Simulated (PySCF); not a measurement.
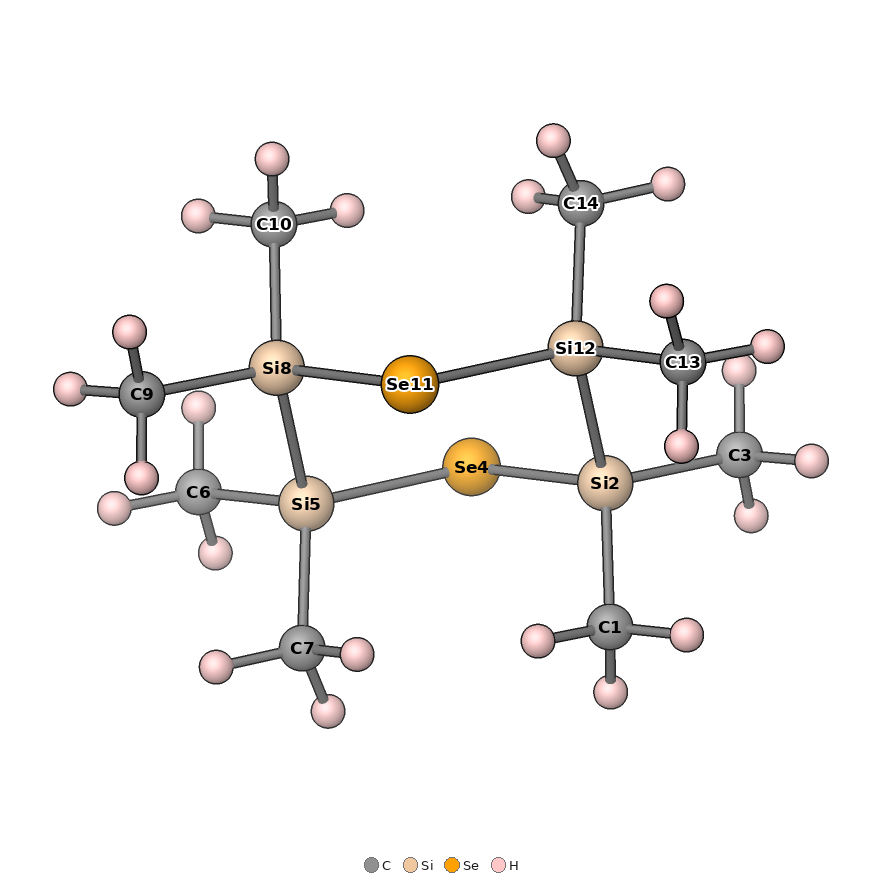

Depth is shown by fading: the farther an atom, the more it takes the colour of the background. The geometry was computed by an optimisation with PBE0-D3(BJ)/def2-SVP. No frequency run is at hand to confirm it as a minimum.

### How is the 6-membered ring Si2–Se4–Si5–Si8–Se11–Si12 puckered?

It is a chair (Cremer–Pople θ = 0°, folded into 0 to 90°). The Cremer–Pople amplitude Q is 1.02 Å.

### Give the torsion angles round the ring, beginning with the bond from its second to its third atom.

63°, −67°, 63°, −62°, 66°, −63°.

### Are the substituents other than hydrogen axial or equatorial?

C1 on Si2 is axial; C3 on Si2 is equatorial; C6 on Si5 is equatorial; C7 on Si5 is axial; C9 on Si8 is equatorial; C10 on Si8 is axial; C13 on Si12 is equatorial; C14 on Si12 is axial.

Timing: the PBE0-D3(BJ)/def2-SVP geometry optimisation behind this (38 atoms in its input) took 22 min of wall time on 2 threads of Intel Xeon Platinum 8259CL, with a peak memory of 3.8 GiB. The host was shared with other jobs.
